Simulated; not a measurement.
# Trends of the screened interaction in 1T sheet with Se

Aim: constrained-RPA parameters of 1T sheet with Se on one footing (d + anion p).

Gaps and energies not marked as measured are computed: unnamed code, constrained RPA on non-magnetic parents, plane waves, PAW.

## (1) Method

The program's search for lower electronic states was switched off, so nothing shows that the parent states are the lowest. For each crystal the target bands are projected on local orbitals, and the static interaction is screened in the RPA by all transitions but those within the target. U, U′ and J are Kanamori means over the shell.

The input for TiSe2 (1T sheet):

```yaml
crystal:
  lattice:
    - [0.0, 2.50360319, 2.50360319]
    - [2.50360319, -2.50360319, 0.0]
    - [17.15388013, 17.15388013, -17.15388013]
  atoms:
    - { symbol: Ti, position: [0.0, 0.0, 0.318997104] }
    - { symbol: Se, position: [0.3333333333, 0.6666666667, 0.3710382025] }
    - { symbol: Se, position: [0.6666666667, 0.3333333333, 0.2669560056] }
  periodic: [true, true, false]
kpoints:
  mp_grid: { grid: [12, 12, 1] }
hamiltonian:
  xc: pbe
scf:
  occupations: { method: gaussian, width: 0.08 }
  n_extra_bands: 19
  max_iter: 150
  lower_state_search: "off"
output:
  crpa:
    kmesh: [6, 6, 1]
    target_bands: [v6, c5]
    projections: [{ species: Ti, l: d, shell: 3 }, { species: Se, l: p, shell: 4 }]
  local_orbitals:
    kmesh: [12, 12, 1]
    orbitals: [{ species: Ti, l: d, shell: 3 }, { species: Se, l: p, shell: 4 }]
    window: { bands: [v6, c5] }
    seedname: lo
```

## (2) The series

```
         crystal  shell  start  response mesh  electrons in window  width W (eV)  bare V (eV)  U (eV)  J (eV)   U/V  U/W     time
TiSe2 (1T sheet)   Ti d    PBE          6×6×1                 12.0          8.58        16.91    9.45    0.47  0.56  1.1   13 min
 VSe2 (1T sheet)    V d    PBE          6×6×1                 13.0          9.15        18.23    9.07    0.51  0.50  1.0  4.2 min
FeSe2 (1T sheet)   Fe d    PBE          6×6×1                 16.0          9.03        22.39    8.75    0.63  0.39  1.0  6.7 min
NiSe2 (1T sheet)   Ni d    LDA          6×6×1                 18.0          8.43        25.45    9.04    0.72  0.36  1.1   15 min
TcSe2 (1T sheet)   Tc d    LDA          6×6×1                 15.0         10.90        14.40    6.47    0.40  0.45  0.6   12 min
RuSe2 (1T sheet)   Ru d    LDA          6×6×1                 16.0          9.67        15.40    6.89    0.44  0.45  0.7   14 min
RhSe2 (1T sheet)   Rh d    LDA          6×6×1                 17.0          9.27        16.41    7.10    0.47  0.43  0.8   16 min
ReSe2 (1T sheet)   Re d    PBE          6×6×1                 15.0         10.89        13.05    5.88    0.37  0.45  0.5   11 min
IrSe2 (1T sheet)   Ir d    PBE          6×6×1                 17.0          9.66        14.66    6.32    0.42  0.43  0.7   18 min
```

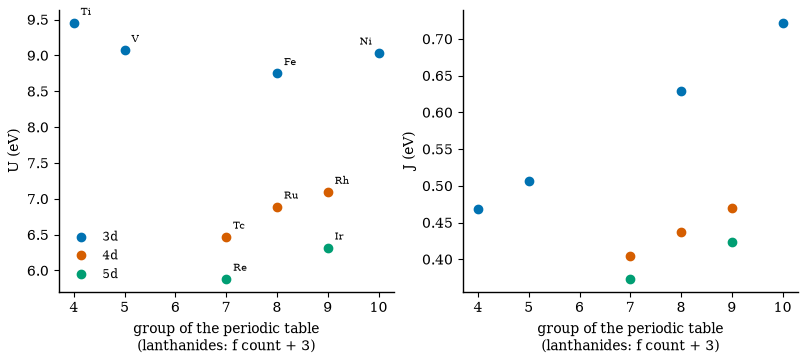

U and J by metal.

## (3) One more member

CuSe2 (1T sheet) has a window 7.3 eV wide with 19.0 electrons and a bare V of 27.4 eV.

**Question.** What U and J would the series suggest, and what came out?

The nearest members by anion, row and atomic number, NiSe2 (1T sheet) and FeSe2 (1T sheet), keep 37 % of V, which suggests U near 10.2 eV. The run gave U = 9.80 eV and J = 0.79 eV.

## (4) Summary of results

* TiSe2 (1T sheet): U 9.45 eV, J 0.47 eV
* VSe2 (1T sheet): U 9.07 eV, J 0.51 eV
* FeSe2 (1T sheet): U 8.75 eV, J 0.63 eV
* NiSe2 (1T sheet): U 9.04 eV, J 0.72 eV
* CuSe2 (1T sheet): U 9.80 eV, J 0.79 eV
* TcSe2 (1T sheet): U 6.47 eV, J 0.40 eV
* RuSe2 (1T sheet): U 6.89 eV, J 0.44 eV
* RhSe2 (1T sheet): U 7.10 eV, J 0.47 eV
* ReSe2 (1T sheet): U 5.88 eV, J 0.37 eV
* IrSe2 (1T sheet): U 6.32 eV, J 0.42 eV

In words: U runs from 5.88 eV (ReSe2 (1T sheet)) to 9.80 eV (CuSe2 (1T sheet)), and the share of the bare interaction that survives from 36 to 56 %. By row, the means over the first table are V 20.7 and J 0.58 eV (3d, 4 crystals), V 15.4 and J 0.44 eV (4d, 3 crystals) and V 13.9 and J 0.40 eV (5d, 2 crystals). The rows hold different fillings, which move V as well. Still, both heavier rows lie under 3d, whose shell is the most compact. Along the 3d row with Se the bare V rises as the shell contracts, and U does not follow V: screening varies with filling and with the bands left outside the window. Along the 4d row with Se the bare V rises as the shell contracts, and U follows V. J keeps 78 % of its bare value on average, far more than U does. The parent state is non-magnetic and the interaction static (zero frequency); U depends on the window and the orbitals, so it belongs to this model alone. Cells that were relaxed were relaxed without spin, which shrinks those whose real ions carry large moments. Spin-orbit coupling, which is strong for atoms this heavy, is left out.

Wall times in the study that this comes from, which may hold more runs than are used here (3 atoms), on shared hosts:

| run | level | formula | k-mesh | cutoff | screening k-mesh | empty bands | hardware | runs | wall time |
| --- | --- | --- | --- | --- | --- | --- | --- | --- | --- |
| cell relaxation | LDA | NiSe2 | 9×9×1 | 420 eV | – | – | 4 threads of Arm Neoverse V2 | 1 | 11 s |
| SCF and bands | LDA | NiSe2 | 12×12×1 | 420 eV | – | – | 4 threads of Arm Neoverse V2 | 1 | 8.6 s |
| SCF and constrained RPA | LDA | NiSe2 | 12×12×1 | 420 eV | 3×3×1 to 6×6×1 | – | 4 threads of Arm Neoverse V2 | 4 | 68 s to 15 min each |
| SCF and constrained RPA (altered settings) | LDA | NiSe2 | 12×12×1 | 420 eV | 6×6×1 | 50 | 4 threads of Arm Neoverse V2 | 2 | 33 to 47 s each |
| cell relaxation | PBE | various | 6×6×1 to 9×9×1 | 420 eV | – | – | 8 threads of Arm Neoverse V2 | 4 | 4 to 6.8 s each |
| SCF and bands | PBE | various | 6×6×1 to 12×12×1 | 420 eV | – | – | 8 threads of Arm Neoverse V2 | 5 | 4 to 5.4 s each |
| SCF and constrained RPA | PBE | various | 6×6×1 to 12×12×1 | 420 eV to 844 eV | 3×3×1 to 9×9×1 | – | 8 threads of Arm Neoverse V2 | 25 | 31 s to 13 min each |
| cell relaxation | LDA | RhSe2; TcSe2; RuSe2 | 6×6×1 | 420 eV to 500 eV | – | – | 4 threads of Arm Neoverse V1 | 3 | 8.2 to 17 s each |
| SCF and bands | LDA | RhSe2; TcSe2; RuSe2 | 12×12×1 | 420 eV to 500 eV | – | – | 4 threads of Arm Neoverse V1 | 3 | 11 to 13 s each |
| SCF and constrained RPA | LDA | various | 6×6×1 to 12×12×1 | 420 eV to 580 eV | 3×3×1 to 6×6×1 | – | 4 threads of Arm Neoverse V1 | 18 | 76 s to 16 min each |
| SCF and constrained RPA (altered settings) | LDA | RhSe2; TcSe2; RuSe2 | 12×12×1 | 420 eV to 500 eV | 1×1×1 to 6×6×1 | various | 4 threads of Arm Neoverse V1 | 4 | 24 to 95 s each |
| SCF and constrained RPA (altered settings) | PBE | CuSe2; IrSe2 | 6×6×1 to 12×12×1 | 420 eV | 1×1×1 to 6×6×1 | various | 8 threads of Arm Neoverse V2 | 6 | 11 to 25 s each |
| SCF and constrained RPA | r2SCAN | CuSe2 | 9×9×1 to 12×12×1 | 500 eV | 6×6×1 | – | 8 threads of Arm Neoverse V2 | 2 | 18 to 20 min each |
| SCF and bands | PBE | IrSe2; ReSe2; TiSe2 | 6×6×1 to 12×12×1 | 420 eV | – | – | 4 threads of Arm Neoverse V1 | 3 | 9.4 to 12 s each |
| SCF and constrained RPA | PBE | IrSe2; ReSe2; TiSe2 | 6×6×1 to 12×12×1 | 420 eV | 3×3×1 to 6×6×1 | – | 4 threads of Arm Neoverse V1 | 14 | 66 s to 18 min each |
| SCF and constrained RPA (altered settings) | PBE | IrSe2; ReSe2; TiSe2 | 6×6×1 to 12×12×1 | 420 eV | 6×6×1 | 44 to 50 | 4 threads of Arm Neoverse V1 | 5 | 33 to 54 s each |
| SCF and constrained RPA | LDA | IrSe2 | 6×6×1 | 420 eV | 6×6×1 | – | 8 threads of Arm Neoverse V2 | 1 | 5.2 min |
| cell relaxation | PBE | ReSe2; TiSe2 | 6×6×1 to 9×9×1 | 420 eV | – | – | 4 threads of Arm Neoverse V1 | 2 | 9 to 17 s each |
| SCF and constrained RPA | r2SCAN | RuSe2 | 12×12×1 | 500 eV | 6×6×1 | – | 4 threads of Arm Neoverse V1 | 1 | 20 min |

[Logs are printed without paths, hosts, clocks, repeated set-up lines and the standing remarks that a program may print on its own settings, such as how far it seeks lower states.]

[Hosts, paths, dates, database ids (printed as entryN), source tags and the programs' standing remarks are cut or masked in the printed files.]
